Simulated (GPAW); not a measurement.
# Collinear magnetic orders of 1 ML Fe on Cu(001), 3 substrate layers with GPAW, part 2 of 2

Wanted: the moments of 1 ML Fe on Cu(001), 3 substrate layers and the energy of each order that was tried.

GPAW 26.7.0; PBE; plane waves with GPAW's PAW setups, scalar-relativistic.

So far, largest spin moment in the augmentation sphere (μB): step 2 (order 1, typed as ferro +) 2.76.

**3. Run 2 (antiferro q=(0,1/2,0) +-)**

Another pattern of signs weighs the neighbour shells otherwise.

This order needs a doubled cell of 8 atoms. Its mesh is chosen so that both cells sample the same points.

order2.py reads:

```python
import json
import numpy as np
from ase import Atoms
from ase.parallel import paropen, parprint
from gpaw import GPAW

atoms = Atoms(['Cu', 'Cu', 'Cu', 'Cu', 'Cu', 'Cu', 'Fe', 'Fe'],
    cell=[[2.556191, 0.0, 0.0],
         [0.0, 5.112382, 0.0],
         [0.0, 0.0, 19.396817]],
    scaled_positions=[[0.0, 0.0, 0.360884],
         [0.0, 0.5, 0.360884],
         [0.5, 0.25, 0.454069],
         [0.5, 0.75, 0.454069],
         [0.0, 0.0, 0.547255],
         [0.0, 0.5, 0.547255],
         [0.5, 0.25, 0.639116],
         [0.5, 0.75, 0.639116]],
    pbc=True,
    magmoms=[0.0, 0.0, 0.0, 0.0, 0.0, 0.0, 2.8, -2.8])
atoms.calc = GPAW(mode={'name': 'pw', 'ecut': 500},
    xc='PBE',
    kpts={'size': (14, 7, 1), 'gamma': True},
    occupations={'name': 'fermi-dirac', 'width': 0.05},
    convergence={'density': 1e-05, 'energy': 1e-05},
    maxiter=250,
    symmetry={'tolerance': 1e-4},
    txt='order2.txt')
e = atoms.get_potential_energy(force_consistent=True)
res = {'free_energy': e, 'energy_sigma0': atoms.get_potential_energy(), 'fermi_energy': atoms.calc.get_fermi_level()}
res['moments'] = atoms.get_magnetic_moments().tolist()
res['total'] = atoms.get_magnetic_moment()
parprint('site moments (muB):', np.round(res['moments'], 3))
parprint(f"total moment: {res['total']:.3f} muB")
parprint(f'free energy: {e:.6f} eV')
atoms.calc.write('order2.gpw')
with paropen('results.json', 'w') as f:
    json.dump(res, f)
```

Run with:

```bash
> OMP_NUM_THREADS=1 mpirun -n 4 gpaw python order2.py > order2.log
```

Numbers of over 12 decimals in the logs are rounded to 6 here.

The program printed:

```text
site moments (muB): [-0.000e+00  0.000e+00 -2.000e-03  2.000e-03  0.000e+00  0.000e+00
  2.632e+00 -2.632e+00]
total moment: 0.000 muB
free energy: -35.990898 eV

--- order2.txt ---
Input parameters:
  mode=PW(ecut=500),
  convergence={'density': 1e-05, 'energy': 1e-05},
  kpts=MonkhorstPack(size=(14, 7, 1), gamma=True),
  maxiter=250,
  occupations=Occupations(name='fermi-dirac', width=0.05),
  symmetry=Symmetry(tolerance=0.0001),
  xc=XC(name='PBE')

Diagonalizing LCAO Hamiltonian
Converting LCAO to pw mode
    .-----.
   /|     |
  / |     |
 *  |     |
 |  |     |
 |  |     |
 |  |     |
 |  |     |
 |  |     |
 |  | Fe  |
 |  |     |
 |  |Fe   |
 |Cu|     |
 |  |     |
 Cu | Cu  |
 |  |Cu   |
 |  |     |
 |Cu|     |
 Cu |     |
 |  |     |
 |  |     |
 |  |     |
 |  |     |
 |  |     |
 |  .-----.
 | /     /
 |/     /
 *-----*

Atoms  # Å, Bohr magnetons
|   | symbol |        x |        y |         z |    initial magnetic moments |
|---|--------|----------|----------|-----------|-----------------------------|
| 0 |     Cu | 0.000000 | 0.000000 |  7.000001 | ( 0.0000,  0.0000,  0.0000) |
| 1 |     Cu | 0.000000 | 2.556191 |  7.000001 | ( 0.0000,  0.0000,  0.0000) |
| 2 |     Cu | 1.278096 | 1.278096 |  8.807493 | ( 0.0000,  0.0000,  0.0000) |
| 3 |     Cu | 1.278096 | 3.834287 |  8.807493 | ( 0.0000,  0.0000,  0.0000) |
| 4 |     Cu | 0.000000 | 0.000000 | 10.615005 | ( 0.0000,  0.0000,  0.0000) |
| 5 |     Cu | 0.000000 | 2.556191 | 10.615005 | ( 0.0000,  0.0000,  0.0000) |
| 6 |     Fe | 1.278096 | 1.278096 | 12.396816 | ( 0.0000,  0.0000,  2.8000) |
| 7 |     Fe | 1.278096 | 3.834287 | 12.396816 | ( 0.0000,  0.0000, -2.8000) |

Unit cell  # Å
| periodic |        x |        y |         z |   lengths |    angles |
|----------|----------|----------|-----------|-----------|-----------|
|      yes | 2.556191 | 0.000000 |  0.000000 |  2.556191 | 90.000000 |
|      yes | 0.000000 | 5.112382 |  0.000000 |  5.112382 | 90.000000 |
|      yes | 0.000000 | 0.000000 | 19.396817 | 19.396817 | 90.000000 |

Number of symmetries: 2

BZ-sampling:
  Number of BZ points: 98
  Number of IBZ points: 32

  Monkhorst-Pack size: [14, 7, 1]
  Monkhorst-Pack shift: [0.035714, 0.0, 0.0]

Plane wave coefficients: 6483
Cutoff: 500.0 eV

Spin-components: 2 (collinear spins)
Bands:           54
Projectors:      48
Spin-degeneracy: 1
Datatype:        complex128

Parallelization:
  kpt:    4
  domain: 1
  band:   1

Density:
  Valence electrons: 82.0
  Components: 2
  Grid points: [ 14  27 105]
  Charge: 0.0  # |e|

Potential:
  Grid points: [ 14  27 105]

[... setups left out ...]
Reference energy: -339367.620247  # eV

eigensolver:
  PPCG
  Converge bands: occupied
  niter=2

density mixing:
  MSR1-Mixer
  Pratt-step length: 0.05
  Maximum mixing coefficient: 0.75
  Old densities: 10
  SVD Regularization: 0.005
  Good broyden scale: 1.0
  Trust region scale: 1.0
  Backstep threshold: 4.0
  History deletion threshold: 6.0
  Fourier metric: weight=20.0, sigma=0.015

occupation numbers:
  Fermi-Dirac:
    width: 0.0500  # eV

poisson solver:
  ecut: 4000.0  # eV

xc functional:
  name: PBE with 2 nearest neighbor stencil

convergence criteria:
- Maximum integral of absolute [dens]ity change: 1e-05 electrons / valence electron
- Maximum [total energy] change in last 3 cyles: 1e-05 eV / valence electron
- Maximum integral of absolute [eigenst]ate change: 4e-08 eV^2 / valence electron
maximum number of iterations: 250

SCF iterations
|iter     |      energy | eigst |  dens |  magmom |
|---------|-------------|-------|-------|---------|
|iter:   1|       0s |  -56.150075 | +0.31 |       |  +0.0000|
|iter:   2|      10s |  -88.996970 | +0.47 | -0.52 |  +0.0000|
|iter:   3|      20s |  -40.109822 | -0.32 | -0.51 |  -0.0000|
|iter:   4|      30s |  -38.354156 | -1.18 | -0.98 |  -0.0000|
|iter:   5|      40s |  -36.604515 | -1.59 | -0.98 |  -0.0000|
|iter:   6|      51s |  -36.024908 | -1.62 | -1.29 |  -0.0000|
|iter:   7|      61s |  -35.951562 | -2.08 | -1.55 |  +0.0000|
|iter:   8|      71s |  -35.928444 | -2.99 | -1.68 |  -0.0000|
|iter:   9|      81s |  -35.932518 | -2.73 | -1.79 |  +0.0000|
|iter:  10|      92s |  -35.943263 | -3.20 | -2.03 |  -0.0000|
|iter:  11|     102s |  -35.958827 | -3.19 | -2.22 |  +0.0000|
|iter:  12|     112s |  -35.960109 | -3.68 | -2.39 |  -0.0000|
|iter:  13|     122s |  -35.969450 | -3.69 | -2.55 |  +0.0000|
|iter:  14|     133s |  -35.963771 | -3.78 | -2.26 |  -0.0000|
|iter:  15|     143s |  -35.962338 | -3.86 | -2.68 |  +0.0000|
|iter:  16|     154s |  -35.962233 | -4.76 | -3.03 |  -0.0000|
|iter:  17|     164s |  -35.962238c| -5.24 | -3.30 |  +0.0005|
|iter:  18|     174s |  -35.962221c| -5.64 | -3.29 |  -0.0005|
|iter:  19|     185s |  -35.962176c| -5.91 | -3.35 |  +0.0000|
|iter:  20|     196s |  -35.962173c| -6.44 | -3.77 |  -0.0000|
|iter:  21|     206s |  -35.962158c| -6.75 | -4.03 |  +0.0000|
|iter:  22|     217s |  -35.962152c| -6.80 | -4.28 |  -0.0000|
|iter:  23|     227s |  -35.962146c| -7.12 | -4.36 |  +0.0000|
|iter:  24|     238s |  -35.962145c| -8.02c| -4.73 |  +0.0000|
|iter:  25|     249s |  -35.962142c| -8.09c| -4.84 |  +0.0000|
|iter:  26|     258s |  -35.962141c| -7.72c| -4.79 |  -0.0000|
|iter:  27|     265s |  -35.962140c| -7.63c| -4.58 |  -0.0000|
|iter:  28|     275s |  -35.962139c| -7.89c| -4.96 |  -0.0000|
|iter:  29|     279s |  -35.962139c| -7.69c| -5.19c|  +0.0000|

Converged in 29 steps
Energy contributions relative to reference atoms: (reference = -339367.620247)

Energy contributions:
  Kinetic:         -56.066894
  Coulomb:          42.741168
  Zero:              0.494129
  External:          0.000000
  Xc:              -23.101783
  Entropy:          -0.057518
  Spinorbit:         0.000000
  ----------------------------
  Free energy:     -35.990898
  Extrapolated:    -35.962139

dipole moment: (-22.262069, -22.262156, 0.011031)  # |e|*Ang

Total magnetic moment: (0.000000, 0.000000, 0.000027)

Local magnetic moments
|        x |        y |         z |
|----------|----------|-----------|
| 0.000000 | 0.000000 | -0.000000 |  # Cu   0
| 0.000000 | 0.000000 |  0.000000 |  # Cu   1
| 0.000000 | 0.000000 | -0.002447 |  # Cu   2
| 0.000000 | 0.000000 |  0.002447 |  # Cu   3
| 0.000000 | 0.000000 |  0.000001 |  # Cu   4
| 0.000000 | 0.000000 |  0.000001 |  # Cu   5
| 0.000000 | 0.000000 |  2.631649 |  # Fe   6
| 0.000000 | 0.000000 | -2.631628 |  # Fe   7

Fermi level: 0.416
Eigenvalues  # (at kpt = [0.000, 0.000, 0.000])
| band index |      eig [eV] | occ [0-1] |      eig [eV] | occ [0-1] |
|------------|---------------|-----------|---------------|-----------|
|          0 |        -8.328 |     1.000 |        -8.328 |     1.000 |
|        ... |               |           |               |           |
|         35 |        -1.112 |     1.000 |        -1.112 |     1.000 |
|         36 |        -1.085 |     1.000 |        -1.085 |     1.000 |
|         37 |        -1.016 |     1.000 |        -1.016 |     1.000 |
|         38 |        -0.901 |     1.000 |        -0.901 |     1.000 |
|         39 |        -0.256 |     1.000 |        -0.256 |     1.000 |
|         40 |        -0.058 |     1.000 |        -0.058 |     1.000 |
|         41 |         0.092 |     0.998 |         0.092 |     0.998 |
|         42 |         0.222 |     0.980 |         0.222 |     0.980 |
|         43 |         0.429 |     0.438 |         0.429 |     0.438 |
|         44 |         0.764 |     0.001 |         0.764 |     0.001 |
|         45 |         1.445 |     0.000 |         1.445 |     0.000 |
|         46 |         1.542 |     0.000 |         1.542 |     0.000 |
|         47 |         1.656 |     0.000 |         1.656 |     0.000 |
|         48 |         1.868 |     0.000 |         1.867 |     0.000 |
|         49 |         3.791 |     0.000 |         3.791 |     0.000 |
|         50 |         4.723 |     0.000 |         4.723 |     0.000 |
|        ... |               |           |               |           |
|         53 |         6.470 |     0.000 |         6.470 |     0.000 |

No gap
No difference between direct/indirect transitions
```

Run time: 4.9 min. Hardware: 4 MPI ranks of Arm Neoverse V1, shared host; peak memory 1.5 GiB; 20 min of CPU time.

Spin moment in the augmentation sphere by atom:

```csv
atom,spin moment in the augmentation sphere (μB)
Cu1,0.00
Cu2,0.00
Cu3,0.00
Cu4,0.00
Cu5,0.00
Cu6,0.00
Fe7,2.63
Fe8,-2.63
```

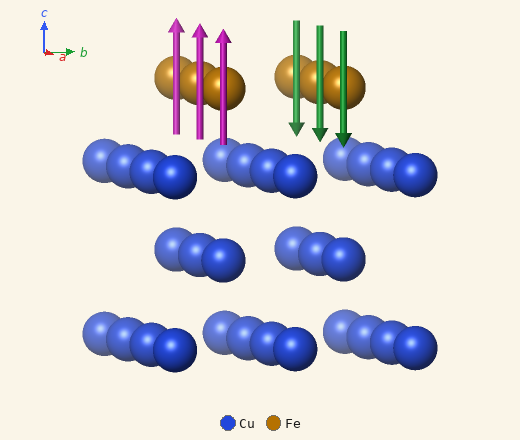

Spin moment in the augmentation sphere as arrows, the longest 2.63 μB. Up and down stand for the sign. Arrows give size and sign along the axis of quantisation, drawn up and down the page. The two directions have two colours. 3×1×1 cells are drawn. Some periodic images of atoms are drawn too.

Read from the output:

* magnetization: 0 μB
* final state: antiferromagnetic

It lies 181 meV a seeded atom over the first start, and its largest moment is 2.63 μB against 2.76 μB.

**4. Run 3 (antiferro q=(1/2,1/2,0) +-)**

An opposed order shows whether the pairs that it reverses prefer unlike signs.

The cell is doubled to 8 atoms to hold this order. Its mesh is chosen so that both cells sample the same points.

order3.py reads:

```python
import json
import numpy as np
from ase import Atoms
from ase.parallel import paropen, parprint
from gpaw import GPAW

atoms = Atoms(['Cu', 'Cu', 'Cu', 'Cu', 'Cu', 'Cu', 'Fe', 'Fe'],
    cell=[[5.112382, 0.0, 0.0],
         [2.556191, 2.556191, 0.0],
         [0.0, 0.0, 19.396817]],
    scaled_positions=[[0.0, 0.0, 0.360884],
         [0.5, 0.0, 0.360884],
         [0.0, 0.5, 0.454069],
         [0.5, 0.5, 0.454069],
         [0.0, 0.0, 0.547255],
         [0.5, 0.0, 0.547255],
         [0.0, 0.5, 0.639116],
         [0.5, 0.5, 0.639116]],
    pbc=True,
    magmoms=[0.0, 0.0, 0.0, 0.0, 0.0, 0.0, 2.8, -2.8])
atoms.calc = GPAW(mode={'name': 'pw', 'ecut': 500},
    xc='PBE',
    kpts={'size': (7, 14, 1), 'gamma': True},
    occupations={'name': 'fermi-dirac', 'width': 0.05},
    convergence={'density': 1e-05, 'energy': 1e-05},
    maxiter=250,
    symmetry={'tolerance': 1e-4},
    txt='order3.txt')
e = atoms.get_potential_energy(force_consistent=True)
res = {'free_energy': e, 'energy_sigma0': atoms.get_potential_energy(), 'fermi_energy': atoms.calc.get_fermi_level()}
res['moments'] = atoms.get_magnetic_moments().tolist()
res['total'] = atoms.get_magnetic_moment()
parprint('site moments (muB):', np.round(res['moments'], 3))
parprint(f"total moment: {res['total']:.3f} muB")
parprint(f'free energy: {e:.6f} eV')
atoms.calc.write('order3.gpw')
with paropen('results.json', 'w') as f:
    json.dump(res, f)
```

Run with:

```bash
> OMP_NUM_THREADS=1 mpirun -n 4 gpaw python order3.py > order3.log
```

The program printed:

```text
site moments (muB): [-0.     0.     0.018 -0.018 -0.     0.     2.626 -2.626]
total moment: -0.000 muB
free energy: -35.783366 eV

--- order3.txt ---
Input parameters:
  mode=PW(ecut=500),
  convergence={'density': 1e-05, 'energy': 1e-05},
  kpts=MonkhorstPack(size=(7, 14, 1), gamma=True),
  maxiter=250,
  occupations=Occupations(name='fermi-dirac', width=0.05),
  symmetry=Symmetry(tolerance=0.0001),
[...]
|         34 |        -1.117 |     1.000 |        -1.117 |     1.000 |
[...]
|         44 |         1.579 |     0.000 |         1.579 |     0.000 |
|         45 |         3.049 |     0.000 |         3.049 |     0.000 |
|         46 |         3.049 |     0.000 |         3.049 |     0.000 |
|        ... |               |           |               |           |
|         53 |         7.874 |     0.000 |         7.874 |     0.000 |

No gap
No difference between direct/indirect transitions

[key lines of the parts left out:]
Free energy:     -35.783366
Converged in 27 steps
dipole moment: (-68.131194, -22.264588, -0.015145)  # |e|*Ang
Fermi level: 0.451
```

Run time: 8.5 min. Hardware: 4 MPI ranks; peak memory 1.9 GiB; 34 min of CPU time.

Spin moment in the augmentation sphere by atom:

```csv
atom,spin moment in the augmentation sphere (μB)
Cu1,0.00
Cu2,0.00
Cu3,0.02
Cu4,-0.02
Cu5,0.00
Cu6,0.00
Fe7,2.63
Fe8,-2.63
```

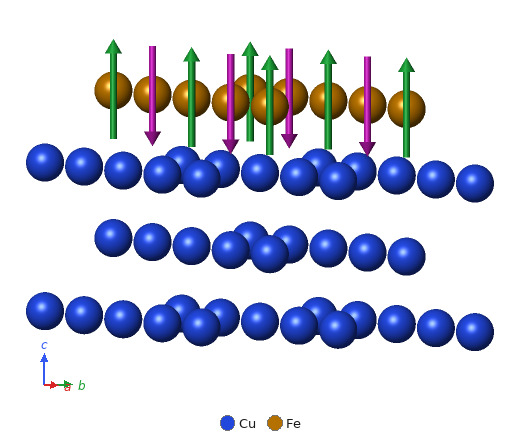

Spin moment in the augmentation sphere as arrows, the longest 2.63 μB. Up and down stand for the sign. Arrows give size and sign along the axis of quantisation, drawn up and down the page. The two directions have two colours. 2×2×1 cells are drawn. Some periodic images of atoms are drawn too.

This step gave:

```
magnetization : 0 μB
final state   : antiferromagnetic
```

It lies 284 meV a seeded atom over the first start, and its largest moment is 2.63 μB against 2.76 μB.

**5. Start 4: no spin polarisation**

A run without seeds gives the energy of the state without moments.

nospin.py reads:

```python
import json
import numpy as np
from ase import Atoms
from ase.parallel import paropen, parprint
from gpaw import GPAW

atoms = Atoms(['Cu', 'Cu', 'Cu', 'Fe'],
    cell=[[2.556191, 0.0, 0.0],
         [0.0, 2.556191, 0.0],
         [0.0, 0.0, 19.396817]],
    scaled_positions=[[0.0, 0.0, 0.360884],
         [0.5, 0.5, 0.454069],
         [0.0, 0.0, 0.547255],
         [0.5, 0.5, 0.639116]],
    pbc=True)
atoms.calc = GPAW(mode={'name': 'pw', 'ecut': 500},
    xc='PBE',
    kpts={'size': (14, 14, 1), 'gamma': True},
    occupations={'name': 'fermi-dirac', 'width': 0.05},
    convergence={'density': 1e-05, 'energy': 1e-05},
    maxiter=250,
    symmetry={'tolerance': 1e-4},
    txt='nospin.txt')
e = atoms.get_potential_energy(force_consistent=True)
res = {'free_energy': e, 'energy_sigma0': atoms.get_potential_energy(), 'fermi_energy': atoms.calc.get_fermi_level()}
parprint(f'free energy: {e:.6f} eV')
atoms.calc.write('nospin.gpw')
with paropen('results.json', 'w') as f:
    json.dump(res, f)
```

Run with:

```bash
> OMP_NUM_THREADS=1 mpirun -n 4 gpaw python nospin.py > nospin.log
```

The program printed:

```text
free energy: -17.378041 eV

--- nospin.txt ---
Input parameters:
  mode=PW(ecut=500),
  convergence={'density': 1e-05, 'energy': 1e-05},
  kpts=MonkhorstPack(size=(14, 14, 1), gamma=True),
  maxiter=250,
  occupations=Occupations(name='fermi-dirac', width=0.05),
  symmetry=Symmetry(tolerance=0.0001),
  xc=XC(name='PBE')

Diagonalizing LCAO Hamiltonian
Converting LCAO to pw mode
   .-----.
  /|     |
 * |     |
[...]
|          0 |        -8.449 |     2.000 |
|        ... |               |           |
|         13 |        -1.922 |     2.000 |
|         14 |        -1.885 |     2.000 |
|         15 |        -1.643 |     2.000 |
|         16 |        -1.327 |     2.000 |
[...]
|         25 |         4.735 |     0.000 |
|         26 |         5.034 |     0.000 |
|         27 |         6.539 |     0.000 |
|         28 |         7.709 |     0.000 |

No gap
No difference between direct/indirect transitions

[key lines of the parts left out:]
Free energy:     -17.378041
Converged in 19 steps
dipole moment: (-11.125431, -11.125431, -0.032305)  # |e|*Ang
Fermi level: 0.220
```

Elapsed: 26 s, on 4 MPI ranks; peak memory 0.8 GiB; 1.7 min of CPU time.

Read from the output:

| Item | Value |
| --- | --- |
| final state | non-magnetic (no spin polarisation) |

It lies 798 meV a seeded atom over the first start.

**6. The states side by side**

These are free energies at a smearing of 0.05 eV, so its entropy term is in the differences. They are divided by the number of seeded atoms, so that cells of unlike size compare. Wavevectors q in the names are fractions of the reciprocal vectors of the first run's cell.

Orders:

```csv
start,final state,typed order kept,energy over the lowest (meV a seeded atom),largest site moment (μB),net moment (μB a primitive cell),mesh matched,CPU time (s)
ferro +,ferromagnetic,yes,0,2.765,2.822,yes,281
"antiferro q=(0,1/2,0) +-",antiferromagnetic,yes,180.7,2.632,0,yes,1184
"antiferro q=(1/2,1/2,0) +-",antiferromagnetic,yes,284.4,2.626,0,yes,2033
no spin polarisation,non-magnetic,-,798.1,0,0,yes,102.1
```

**7. What came out**

```yaml
lowest_state_found: ferromagnetic (typed ferro +)
largest_site_moment: 2.76 μB
next_state: antiferromagnetic, 181 meV a seeded atom higher
energy_gained_by_spin_polarisation: 798 meV a seeded atom
```

In words: The lowest state found is ferromagnetic, reached from the start ferro +, with moments up to 2.76 μB. The next state costs 181 meV a seeded atom. Only 4 starts are shown; other collinear patterns, canted and longer-period orders are not.

[Logs and program files are shortened in this print: banners, set-up blocks, solver, clock and traceback lines can be left out without a mark of their own.]

[Logs are printed without paths, hosts, clocks, repeated set-up lines and the standing remarks that a program may print on its own settings, such as how far it seeks lower states.]

[Hosts, paths, dates, database ids (printed as entryN), source tags and the programs' standing remarks are cut or masked in the printed files.]

[Where a cell is said to come from a database of computed structures, the database is the Materials Project.]
